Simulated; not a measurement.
## Molecular dynamics of AlH5SO2 (part 2 of 2)

Continued. System: AlH5SO2. Method: RKS revPBE-D4/STO-3G.

Geometry of the input (Å):
```
Al -0.3116  0.0926  0.2138
H  -0.4309  1.3619  -0.9032
O  -0.8586  -1.3988  -0.3882
O  -0.5596  0.7469  1.7562
H  0.7235  1.1000  -0.9564
S  1.9592  0.2194  -0.5049
H  -1.7589  -1.7084  -0.3170
H  -0.4504  0.2620  2.5713
H  1.6874  -0.6758  -1.4718
```

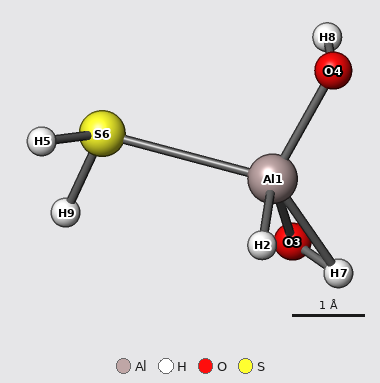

Figure 1. The geometry at step 38 of the log (ball-and-stick view, seen at a tilt; atoms are numbered from 1 in the order of the input).

Log, continued
```
md step    79: t =    39.50 fs  T =  1676.0 K  F+E_penalty+E_count = -21347.20669596 eV  E_kin = 1.516467 eV  conserved = -21345.47443607 eV  (26 SCF iters, 3 dispersion substeps)
these checks for a lower state are left out or cut short: starts, cluster_reference, orbital_swaps, neighbouring_geometries, increment
443 factors; integrals over basis functions are off by at most 3.3e-5 eV
mean field evaluation 640: about -21346.7999 eV, gradient 1.4e-5 eV
mean field -21346.79987936 eV, -784.4804261859 hartree, gradient 1.4e-5 eV, S^2 0.000000; 0 other end points of the search recorded, 0 dependent functions left out
the calculation of the forces begins
reference -21346.79990734 eV, -784.4804272142 hartree; 25, 25 occupied and 8, 8 virtual orbitals, 443 factors
443 factors; integrals over basis functions are off by at most 3.3e-5 eV
mean field -21346.79987936 eV, -784.4804261859 hartree, gradient 1.4e-5 eV, S^2 0.000000; 1 other end points of the search recorded, 0 dependent functions left out
the calculation of the forces begins
reference -21346.79990734 eV, -784.4804272142 hartree; 25, 25 occupied and 8, 8 virtual orbitals, 443 factors
md step    80: t =    40.00 fs  T =  1718.9 K  F+E_penalty+E_count = -21347.25450405 eV  E_kin = 1.555288 eV  conserved = -21345.47680862 eV  (24 SCF iters, 3 dispersion substeps)
Total energy: -21347.25453203 eV, -784.4971343633 hartree
Atom 0 at    -0.683507     0.228900     0.112913 Å, force    -0.362824     1.451877     0.197893 eV/Å
Atom 1 at    -1.437387     1.309042    -0.604087 Å, force     0.055753     0.063606    -0.535750 eV/Å
Atom 2 at    -0.686371    -1.438302    -0.179897 Å, force     0.713427    -0.987624     1.007103 eV/Å
Atom 3 at    -0.343830     0.646419     1.758245 Å, force    -0.372169     1.007895    -0.840689 eV/Å
Atom 4 at     3.262078     0.680283    -0.452304 Å, force     0.212439     0.144431    -0.272075 eV/Å
Atom 5 at     1.985827     0.198004    -0.501281 Å, force    -0.610049    -0.727636    -0.608844 eV/Å
Atom 6 at    -1.129206    -1.693106    -1.047254 Å, force    -0.525250     0.135065    -1.015926 eV/Å
Atom 7 at    -0.089443    -0.283771     2.031269 Å, force     0.689699    -1.604580     1.225865 eV/Å
Atom 8 at     2.113852    -0.417289    -1.754273 Å, force     0.198974     0.516965     0.842424 eV/Å
Dipole moment:     0.447459    -0.184201    -0.532167 e Å
```

Trajectory as extended XYZ (Å, eV, eV/Å), 22 of the 81 frames kept, from step=0 to step=80
```
9
Properties=species:S:1:pos:R:3:forces:R:3 step=0 time_fs=0.0 energy=-21346.10265 temperature=700.0
Al   -0.3116    0.0926    0.2138   -0.3727  -0.2728   0.3926
H    -0.4309    1.3619   -0.9032   -0.0725  -0.5242   0.5414
O    -0.8586   -1.3988   -0.3882    4.4457   0.4919  -0.9481
O    -0.5596    0.7469    1.7562   -0.6908   3.2128  -3.1301
H     0.7235    1.1000   -0.9564    1.0219   0.0762  -0.3082
S     1.9592    0.2194   -0.5049   -1.1317   0.6895   0.6220
H    -1.7589   -1.7084   -0.3170   -3.7479  -0.4670   0.7268
H    -0.4504    0.2620    2.5713    0.6358  -2.6800   2.7525
H     1.6874   -0.6758   -1.4718   -0.0878  -0.5265  -0.6489
9
Properties=species:S:1:pos:R:3:forces:R:3 step=4 time_fs=2.0 energy=-21346.52063 temperature=1152.1
Al   -0.3192    0.0960    0.2085   -0.8396   0.3423  -0.1906
H    -0.4006    1.3687   -0.8602   -0.2972  -0.6910   0.5026
O    -0.8558   -1.4089   -0.3815    1.1854  -0.9385  -0.6393
O    -0.5605    0.7551    1.7616   -0.3404   1.4990  -0.2575
H     0.8586    1.0884   -1.0140    0.6721   0.2976   0.0532
S     1.9580    0.2195   -0.5023   -0.4599   0.2642   0.3213
H    -1.8184   -1.7428   -0.3804   -0.2562   0.8778   0.4781
H    -0.3538    0.1869    2.5690    0.3123  -1.0727   0.2249
H     1.6945   -0.6244   -1.5218    0.0235  -0.5787  -0.4926
9
Properties=species:S:1:pos:R:3:forces:R:3 step=8 time_fs=4.0 energy=-21346.46805 temperature=1099.5
Al   -0.3280    0.0998    0.2030   -1.1725   0.7791  -0.5041
H    -0.3821    1.3501   -0.7986   -0.6528  -0.4833   0.2749
O    -0.8498   -1.4212   -0.3764   -1.3413  -2.0653  -0.7203
O    -0.5620    0.7668    1.7661    0.8133  -1.0897   2.7933
H     1.0186    1.0894   -1.0709    0.1113   0.8902  -0.0163
S     1.9564    0.2199   -0.4994    0.3477  -1.0031  -0.3789
H    -1.8932   -1.7461   -0.4242    2.3940   1.7549   0.5902
H    -0.2477    0.0719    2.5782   -0.7859   1.3684  -2.3991
H     1.7030   -0.5936   -1.5884    0.2862  -0.1512   0.3604
9
Properties=species:S:1:pos:R:3:forces:R:3 step=11 time_fs=5.5 energy=-21346.52161 temperature=1158.8
Al   -0.3357    0.1034    0.1984   -1.3123   0.6848  -0.3010
H    -0.3838    1.3239   -0.7452   -0.8714  -0.0021  -0.1536
O    -0.8470   -1.4334   -0.3737   -1.1059  -1.8141  -0.6117
O    -0.5620    0.7742    1.7735    1.3013  -1.9583   2.8173
H     1.1429    1.1112   -1.1139   -0.2148   1.3815  -0.2735
S     1.9553    0.2194   -0.4974    0.7880  -1.8319  -0.6384
H    -1.8962   -1.7069   -0.4426    2.1879   1.5346   0.5930
H    -0.1850    0.0139    2.5315   -1.1724   1.9356  -2.3238
H     1.7158   -0.5755   -1.6313    0.3995   0.0697   0.8917
9
Properties=species:S:1:pos:R:3:forces:R:3 step=15 time_fs=7.5 energy=-21346.91363 temperature=1584.6
Al   -0.3476    0.1089    0.1920   -1.2846   0.1574   0.3150
H    -0.4154    1.2919   -0.6820   -0.9757   0.8722  -0.9753
O    -0.8449   -1.4533   -0.3713    1.9188  -0.6083  -0.0856
O    -0.5594    0.7801    1.7888    1.0774  -1.5708   0.9354
H     1.3027    1.1852   -1.1797    0.0910   1.0702  -0.0855
S     1.9547    0.2170   -0.4955    0.5166  -1.5333  -0.8836
H    -1.8382   -1.6069   -0.4485   -0.9313   0.6073   0.2746
H    -0.1391   -0.0022    2.3980   -0.7561   0.9714  -0.4887
H     1.7460   -0.5494   -1.6589    0.3439   0.0340   0.9937
9
Properties=species:S:1:pos:R:3:forces:R:3 step=19 time_fs=9.5 energy=-21346.95151 temperature=1627.0
Al   -0.3612    0.1148    0.1859   -1.0684   0.3787   0.5424
H    -0.4837    1.2912   -0.6547   -0.8846   1.0897  -1.3306
O    -0.8384   -1.4748   -0.3691    3.5015  -0.2163   0.3219
O    -0.5545    0.7827    1.8061   -0.3435   0.7405  -1.8022
H     1.4667    1.2962   -1.2464    0.6315  -0.3757   0.7898
S     1.9547    0.2128   -0.4947   -0.0563   0.3099  -1.0207
H    -1.8138   -1.4812   -0.4440   -2.8009   0.3256  -0.0406
H    -0.1176    0.0115    2.2496    0.8970  -1.9205   2.1990
H     1.7888   -0.5230   -1.6508    0.1238  -0.3320   0.3410
9
Properties=species:S:1:pos:R:3:forces:R:3 step=23 time_fs=11.5 energy=-21347.08183 temperature=1760.8
Al   -0.3764    0.1213    0.1806   -0.9070   1.5471  -0.0395
H    -0.5851    1.3285   -0.6754   -0.5720   0.1695  -0.7498
O    -0.8248   -1.4968   -0.3663   -0.6326   0.2374   0.1665
O    -0.5499    0.7863    1.8197    0.1915  -0.3692  -1.5696
H     1.6525    1.3938   -1.2838    0.5583  -1.5412   1.3557
S     1.9546    0.2091   -0.4950   -0.0632   1.9301  -0.6154
H    -1.8756   -1.3444   -0.4393    0.9925  -0.1979   0.0818
H    -0.0691   -0.0348    2.1747    0.5088  -1.0590   1.9249
H     1.8364   -0.5095   -1.6305   -0.0763  -0.7168  -0.5546
9
Properties=species:S:1:pos:R:3:forces:R:3 step=27 time_fs=13.5 energy=-21346.91452 temperature=1571.8
Al   -0.3929    0.1299    0.1752   -0.8662   2.3060  -0.7256
H    -0.7077    1.3718   -0.7239   -0.1102  -0.9082   0.0997
O    -0.8122   -1.5180   -0.3631   -2.6260   1.4117   0.2125
O    -0.5447    0.7887    1.8296    1.7809  -3.0620  -0.4910
H     1.8581    1.4353   -1.2715    0.0941  -1.7337   1.2211
S     1.9546    0.2074   -0.4961    0.2210   2.0083  -0.3499
H    -1.9078   -1.2169   -0.4323    2.7045  -1.1822   0.0494
H    -0.0046   -0.1164    2.1712   -1.0746   1.6933   0.6149
H     1.8814   -0.5216   -1.6288   -0.1236  -0.5332  -0.6312
9
Properties=species:S:1:pos:R:3:forces:R:3 step=30 time_fs=15.0 energy=-21346.87252 temperature=1519.4
Al   -0.4060    0.1384    0.1706   -0.7973   2.3465  -0.9841
H    -0.8032    1.3841   -0.7597    0.2010  -1.3430   0.5372
O    -0.8065   -1.5318   -0.3603   -2.2789   2.0989   0.3979
O    -0.5383    0.7861    1.8361    2.1377  -3.6114  -0.2975
H     2.0154    1.4237   -1.2317   -0.2167  -1.1683   0.6908
S     1.9546    0.2078   -0.4972    0.3816   0.9513  -0.3301
H    -1.8687   -1.1487   -0.4257    2.1387  -1.6081  -0.1093
H     0.0208   -0.1422    2.1873   -1.4629   2.3437   0.1832
H     1.9121   -0.5442   -1.6428   -0.1032  -0.0096  -0.0881
9
Properties=species:S:1:pos:R:3:forces:R:3 step=34 time_fs=17.0 energy=-21347.01390 temperature=1661.8
Al   -0.4244    0.1527    0.1632   -0.5202   1.8795  -0.8287
H    -0.9230    1.3560   -0.7892    0.4389  -1.3537   0.7351
O    -0.8033   -1.5458   -0.3557    0.3846   2.0557   0.8051
O    -0.5254    0.7753    1.8440    1.5183  -2.5223  -0.8060
H     2.2177    1.3740   -1.1588   -0.2237   0.1763  -0.2711
S     1.9552    0.2090   -0.4990    0.2430  -1.0102  -0.0234
H    -1.7554   -1.1102   -0.4220   -0.8670  -1.2350  -0.5293
H     0.0081   -0.1020    2.2157   -0.8943   1.3838   0.3276
H     1.9496   -0.5726   -1.6623   -0.0797   0.6260   0.5908
9
Properties=species:S:1:pos:R:3:forces:R:3 step=38 time_fs=19.0 energy=-21346.88936 temperature=1516.6
Al   -0.4435    0.1695    0.1548   -0.1660   0.8343  -0.0288
H    -1.0264    1.2781   -0.7918    0.3931  -0.7513   0.4768
O    -0.7989   -1.5550   -0.3491    3.3021   1.2737   1.2562
O    -0.5091    0.7590    1.8496   -0.4215   0.7198  -2.4978
H     2.4114    1.3286   -1.0946   -0.0276   0.6880  -0.6158
S     1.9559    0.2092   -0.5008   -0.0555  -1.6167   0.2988
H    -1.6776   -1.1160   -0.4390   -3.9087  -0.1992  -1.0099
H    -0.0343   -0.0164    2.2600    0.9451  -1.6783   1.5113
H     1.9839   -0.5786   -1.6611   -0.0610   0.7298   0.6092
9
Properties=species:S:1:pos:R:3:forces:R:3 step=42 time_fs=21.0 energy=-21347.08869 temperature=1717.5
Al   -0.4627    0.1873    0.1464    0.1283  -0.8423   1.0227
H    -1.1154    1.1733   -0.7774    0.0223   0.3484  -0.1755
O    -0.7879   -1.5606   -0.3397    0.7681   2.3791   0.9363
O    -0.4936    0.7438    1.8495   -0.5991   1.1646  -2.5562
H     2.6012    1.3049   -1.0514   -0.4563  -0.2446  -0.1087
S     1.9567    0.2076   -0.5023    0.2722  -0.1840   0.4646
H    -1.7279   -1.1373   -0.4915   -1.0364  -1.1259  -0.6231
H    -0.0466    0.0146    2.3574    0.9277  -1.7397   1.1298
H     2.0157   -0.5586   -1.6390   -0.0269   0.2443  -0.0898
9
Properties=species:S:1:pos:R:3:forces:R:3 step=46 time_fs=23.0 energy=-21346.89723 temperature=1493.4
Al   -0.4817    0.2039    0.1394    0.3492  -2.2976   1.5843
H    -1.2034    1.0818   -0.7696   -0.3908   1.2351  -0.7083
O    -0.7751   -1.5606   -0.3282   -1.9535   2.8863   0.2097
O    -0.4793    0.7311    1.8438    0.8262  -0.9620   0.0064
H     2.7720    1.2725   -1.0128   -1.1275  -1.0421   0.3585
S     1.9578    0.2059   -0.5032    0.8319   1.2504   0.7733
H    -1.8182   -1.1990   -0.5662    2.1566  -1.5634   0.2136
H    -0.0285   -0.0124    2.4894   -0.7004   0.8675  -1.5444
H     2.0464   -0.5299   -1.6208    0.0083  -0.3742  -0.8931
9
Properties=species:S:1:pos:R:3:forces:R:3 step=50 time_fs=25.0 energy=-21346.72450 temperature=1290.7
Al   -0.5002    0.2172    0.1346   -0.0272  -2.5767   1.2600
H    -1.3039    1.0348   -0.7861   -0.1925   1.1528  -0.4068
O    -0.7665   -1.5539   -0.3161   -2.2044   2.2705  -0.0948
O    -0.4633    0.7165    1.8379    0.9982  -1.1484   1.0197
H     2.9002    1.2032   -0.9619   -1.3518  -0.9928   0.4453
S     1.9599    0.2054   -0.5032    1.0559   1.2108   0.4976
H    -1.8337   -1.3168   -0.6338    2.7648  -0.9145   0.6042
H    -0.0327   -0.0134    2.5674   -0.9906   1.3728  -2.5997
H     2.0769   -0.5135   -1.6337   -0.0524  -0.3745  -0.7254
9
Properties=species:S:1:pos:R:3:forces:R:3 step=53 time_fs=26.5 energy=-21346.95344 temperature=1526.8
Al   -0.5140    0.2248    0.1322   -0.7336  -2.2783   0.7302
H    -1.3839    1.0286   -0.8091    0.3350   0.6880   0.1906
O    -0.7635   -1.5453   -0.3072   -0.7737   1.5795   0.2430
O    -0.4499    0.7038    1.8348    0.4077  -0.1452   0.2129
H     2.9629    1.1268   -0.9130   -1.0384  -0.4727   0.3033
S     1.9622    0.2061   -0.5028    0.8511   0.3223  -0.0906
H    -1.7785   -1.4289   -0.6705    1.5628  -0.1404   0.3469
H    -0.0596    0.0184    2.5639   -0.4347   0.4549  -1.9220
H     2.0985   -0.5105   -1.6615   -0.1761  -0.0080  -0.0142
9
Properties=species:S:1:pos:R:3:forces:R:3 step=57 time_fs=28.5 energy=-21346.81430 temperature=1357.4
Al   -0.5333    0.2321    0.1299   -1.6820  -1.8592   0.1888
H    -1.4769    1.0419   -0.8315    0.9926   0.1435   0.8151
O    -0.7602   -1.5305   -0.2945    2.7266   1.1800   1.7246
O    -0.4316    0.6874    1.8304   -1.1781   2.7334  -3.1059
H     3.0152    1.0131   -0.8392    0.0321   0.5560  -0.0210
S     1.9662    0.2071   -0.5024   -0.0664  -1.1053  -0.5823
H    -1.6655   -1.5807   -0.7126   -1.6547   0.4478  -0.9655
H    -0.1040    0.0651    2.5065    1.1556  -2.4813   1.1779
H     2.1208   -0.5056   -1.6966   -0.3257   0.3852   0.7683
9
Properties=species:S:1:pos:R:3:forces:R:3 step=61 time_fs=30.5 energy=-21346.74593 temperature=1265.6
Al   -0.5548    0.2367    0.1279   -2.1296  -1.6321  -0.3333
H    -1.5327    1.0615   -0.8241    1.2421  -0.0599   0.9787
O    -0.7514   -1.5130   -0.2781    2.1442   0.7893   1.6147
O    -0.4158    0.6770    1.8193   -1.0107   2.6699  -2.6783
H     3.0678    0.9197   -0.7661    0.8802   1.0761  -0.1512
S     1.9700    0.2069   -0.5026   -0.8846  -1.5823  -0.4839
H    -1.6020   -1.7157   -0.7861   -0.9037   0.7672  -0.7128
H    -0.1098    0.0267    2.4837    0.9992  -2.3773   1.0120
H     2.1309   -0.4874   -1.7046   -0.3370   0.3491   0.7540
9
Properties=species:S:1:pos:R:3:forces:R:3 step=65 time_fs=32.5 energy=-21346.81632 temperature=1324.7
Al   -0.5792    0.2389    0.1254   -1.8915  -1.5241  -0.6966
H    -1.5422    1.0798   -0.7808    0.9949   0.0892   0.6750
O    -0.7378   -1.4939   -0.2582   -0.3127  -0.6240  -0.0645
O    -0.4023    0.6725    1.8026    0.4491  -0.3617   0.9465
H     3.1486    0.8645   -0.6982    0.2084   0.5173   0.0129
S     1.9728    0.2049   -0.5034   -0.3709  -0.5721   0.1334
H    -1.5691   -1.8179   -0.8816    1.5293   1.7637   0.9853
H    -0.0814   -0.0923    2.4909   -0.4297   0.7976  -1.9231
H     2.1286   -0.4572   -1.6863   -0.1769  -0.0859  -0.0689
9
Properties=species:S:1:pos:R:3:forces:R:3 step=69 time_fs=34.5 energy=-21346.79816 temperature=1289.3
Al   -0.6060    0.2388    0.1221   -1.0726  -1.5681  -0.3735
H    -1.5151    1.1024   -0.7133    0.3139   0.5655  -0.0412
O    -0.7246   -1.4763   -0.2383   -0.6760  -1.2673  -0.5908
O    -0.3881    0.6676    1.7876    0.8612  -1.5285   1.8488
H     3.2353    0.8290   -0.6307   -0.9841  -0.2111   0.0662
S     1.9753    0.2023   -0.5040    0.5797   0.5833   0.9255
H    -1.4852   -1.8545   -0.9430    1.7128   2.0079   1.4263
H    -0.0659   -0.1871    2.4333   -0.7809   1.9145  -2.3204
H     2.1198   -0.4305   -1.6711    0.0461  -0.4961  -0.9409
9
Properties=species:S:1:pos:R:3:forces:R:3 step=72 time_fs=36.0 energy=-21347.06301 temperature=1562.4
Al   -0.6271    0.2374    0.1192   -0.3666  -1.5703   0.1759
H    -1.4855    1.1324   -0.6625   -0.2365   0.9720  -0.6274
O    -0.7157   -1.4650   -0.2244    0.2296  -0.8559   0.1998
O    -0.3762    0.6618    1.7792    0.5670  -1.0433   1.0268
H     3.2783    0.7991   -0.5789   -1.4169  -0.4498  -0.0259
S     1.9775    0.2007   -0.5038    0.9259   0.7470   0.9343
H    -1.3811   -1.8328   -0.9551    0.5921   1.3829   0.5008
H    -0.0728   -0.2133    2.3338   -0.4351   1.2259  -1.3084
H     2.1138   -0.4217   -1.6806    0.1405  -0.4085  -0.8760
9
Properties=species:S:1:pos:R:3:forces:R:3 step=76 time_fs=38.0 energy=-21347.15503 temperature=1640.1
Al   -0.6554    0.2335    0.1157    0.0201  -0.7236   0.5816
H    -1.4544    1.2043   -0.6167   -0.4184   0.9529  -0.9157
O    -0.7030   -1.4516   -0.2048    1.9801   0.2390   2.6634
O    -0.3595    0.6525    1.7697   -0.4683   1.6035  -1.0552
H     3.2896    0.7452   -0.5118   -1.0963  -0.3317  -0.1944
S     1.9813    0.1993   -0.5026    0.6354   0.1151   0.1260
H    -1.2316   -1.7637   -0.9652   -1.5072  -0.1225  -2.2645
H    -0.0924   -0.2186    2.1668    0.6842  -1.8579   0.9893
H     2.1106   -0.4217   -1.7186    0.1705   0.1251   0.0695
9
Properties=species:S:1:pos:R:3:forces:R:3 step=80 time_fs=40.0 energy=-21347.25450 temperature=1718.9
Al   -0.6835    0.2289    0.1129   -0.3628   1.4519   0.1979
H    -1.4374    1.3090   -0.6041    0.0558   0.0636  -0.5357
O    -0.6864   -1.4383   -0.1799    0.7134  -0.9876   1.0071
O    -0.3438    0.6464    1.7582   -0.3722   1.0079  -0.8407
H     3.2621    0.6803   -0.4523    0.2124   0.1444  -0.2721
S     1.9858    0.1980   -0.5013   -0.6100  -0.7276  -0.6088
H    -1.1292   -1.6931   -1.0473   -0.5252   0.1351  -1.0159
H    -0.0894   -0.2838    2.0313    0.6897  -1.6046   1.2259
H     2.1139   -0.4173   -1.7543    0.1990   0.5170   0.8424
```

Results in brief

| quantity | value |
| --- | --- |
| outcome | finished |
| mean temperature over the second half | 1464 K |
| trajectory | 80 steps, 40 fs |
| ensemble | nvt_nose_hoover |
| temperature in the input | 700 K |
| time step | 0.5 fs |
| potential energy (last step) | −21347.2545 eV |
| mean-field energy (last step) | −21346.7999 eV |
| dispersion energy (last step) | −0.4546 eV |
| SCF solution under orbital rotations (last step) | stable |
| largest force (length of the vector) (last step) | 2.134 eV/Å |
| dipole moment (last step) | 3.45 D |
| hardware | 4 threads of Intel Xeon @ 2.50GHz, 180 GiB of memory available, shared host |
| wall time | 69 s (CPU time 3.9 min) |
| peak memory | 0.45 GiB |

Notes

So short a trajectory is not equilibrated. The mean temperature stays far from the 700 K of the thermostat over the second half: the run isn't equilibrated.
